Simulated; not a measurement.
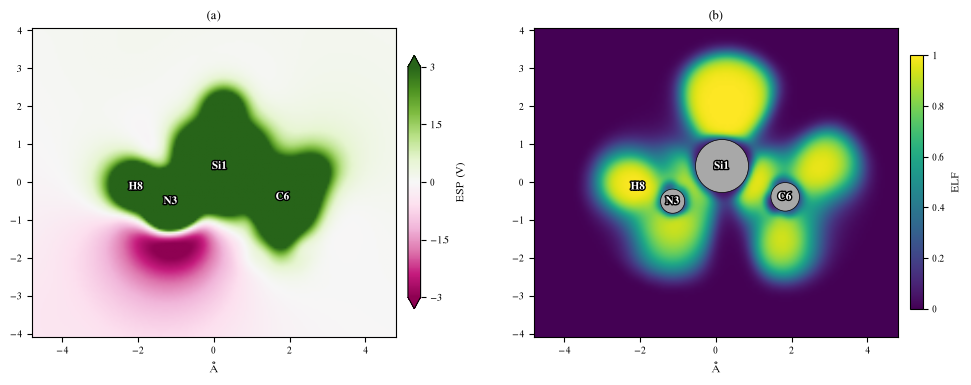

The picture shows: CH5NSi···H2S. (a) electrostatic potential; (b) ELF on the plane of atoms N3, Si1 and C6. Grey discs cover the atomic cores in the ELF map.

The product side of a reaction path; geometry: PBE0-D4/def2-TZVP.

Method: RKS PBE0-D4/def2-TZVPP.

Input file:

```
crystal:
  periodic: [false, false, false]
  atoms:
    - {symbol: Si, position_ang: [0.565502, 0.390232, 0.358217]}
    - {symbol: S, position_ang: [-0.080172, -1.137143, -1.866067]}
    - {symbol: N, position_ang: [0.180775, 1.874964, -0.097500]}
    - {symbol: H, position_ang: [0.816053, -0.443335, -2.585243]}
    - {symbol: H, position_ang: [1.923402, -0.238723, 0.381032]}
    - {symbol: C, position_ang: [-0.625592, -0.546338, 1.428323]}
    - {symbol: H, position_ang: [-1.024941, -0.198491, -2.047736]}
    - {symbol: H, position_ang: [0.849154, 2.477468, -0.556753]}
    - {symbol: H, position_ang: [-0.528149, -1.626251, 1.300129]}
    - {symbol: H, position_ang: [-0.426183, -0.311591, 2.477885]}
    - {symbol: H, position_ang: [-1.649950, -0.240792, 1.207613]}
basis:
  gaussian: {orbitals: def2-TZVPP}
hamiltonian: {xc: pbe0, dispersion: d4}
output: {orbitals: {seedname: orbitals}}
```

Run with:

```sh
dft run in.yaml --threads 4 --pin off --events-out ev --progress --plain --max-ram 9574MiB
```

### What do the fields say about this system?

Atoms in the plane: Si, N, C and H.
Si–N (1.60 Å): the ELF peaks at about 0.85 between the atoms; a polar covalent bond.
C–Si (1.85 Å): the ELF peaks at about 0.95 between the atoms; localised, covalent bonding.
N–H (1.01 Å): the ELF climbs to about 1 towards the hydrogen, as it does in any bond to H; an ordinary covalent bond to hydrogen.
The ELF also peaks beside N3, away from the bonds: lone-pair regions.
Outside the dense part of the complex the potential is most negative (−3.3 V) near N3.

A run of the PBE0-D4/def2-TZVPP calculation behind this (11 atoms in its input) took 2.1 s of wall time on 4 threads of Arm Neoverse V2. The host was shared, and the program was a development build.
